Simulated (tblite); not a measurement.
**Frequency calculation of AsH4 (charge +1)**

The run: frequency calculation of AsH4, charge +1. Method and program: GFN2-xTB harmonic vibrations, gas phase (tblite 0.8.0).

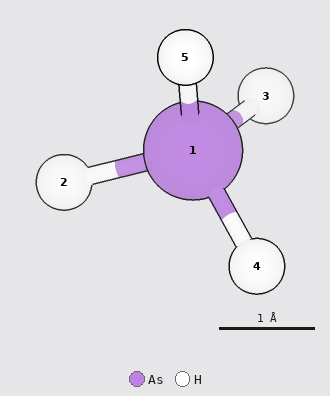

**Figure 1.** The structure (ball-and-stick view, seen at a tilt; atoms are numbered from 1 in the order of the input). Bond lengths as drawn: As–H 1.47 Å.

## Input file
```
{"job": {"kind": "ir", "xc": "GFN2-xTB", "basis": "xTB"}, "charge": 1, "multiplicity": 1}
As     0.022025    -0.030947     0.411393
H     -0.824212    -1.109817    -0.123492
H     -0.529345     1.271688     0.004502
H      1.388859    -0.170710    -0.116515
H      0.052273    -0.112992     1.880532
```

The first line tells a small driver script what to run in tblite; the rest is the geometry in Å.

Run on 1 CPU thread, shared host.

Launched with:
```bash
OMP_NUM_THREADS=1 python <driver script> task.json out
```

## Output
```
mode    cm-1     km/mol
  1     720.9     56.82
  2     721.4     56.99
  3     721.5     57.04
  4     936.8      0.00
  5     936.9      0.00
  6    2105.6      0.03
  7    2128.4     85.74
  8    2128.7     85.67
  9    2129.3     85.64
ZPE 74.943  H(298)-E 85.931  G(298)-E 21.012 kJ/mol  S 217.74 J/(mol K)
```

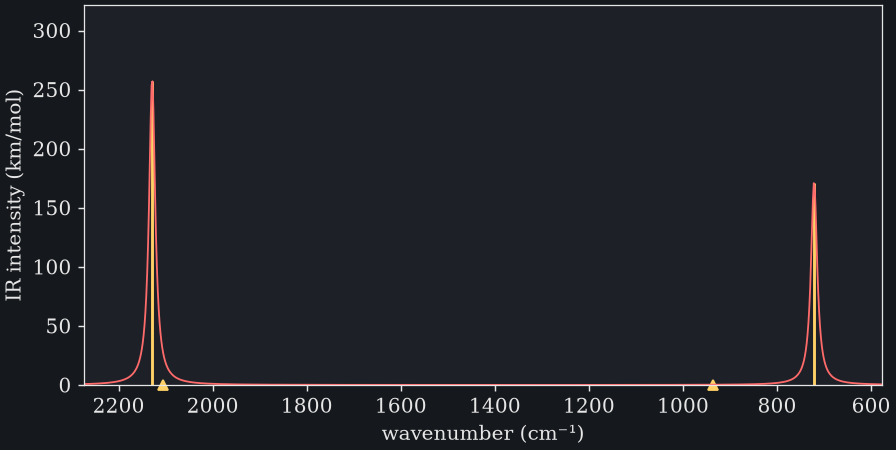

**Figure 2.** Harmonic infrared spectrum, unscaled: sticks (degenerate modes added up, dark ones marked on the axis) with a Lorentzian envelope of 16 cm⁻¹ full width, scaled to the tallest stick. 9 modes from 721 to 2129 cm⁻¹, none imaginary. The strongest line is at 2129 cm⁻¹ (257 km/mol). All modes, in cm⁻¹ (km/mol): 721 (57), 721 (57), 722 (57), 937 (0.0), 937 (0.0), 2106 (0.0), 2128 (86), 2129 (86), 2129 (86).

## Results in brief

```csv
quantity,value
outcome,converged
total energy,−106.1543 eV
zero-point energy,17.9120 kcal/mol
peak memory,0.47 GiB
```

Timing: the GFN2-xTB harmonic vibrations run behind this (5 atoms in its input) took 0.06 s of wall time on one thread of Arm Neoverse V2. The machine was shared with other jobs, which can slow a run.
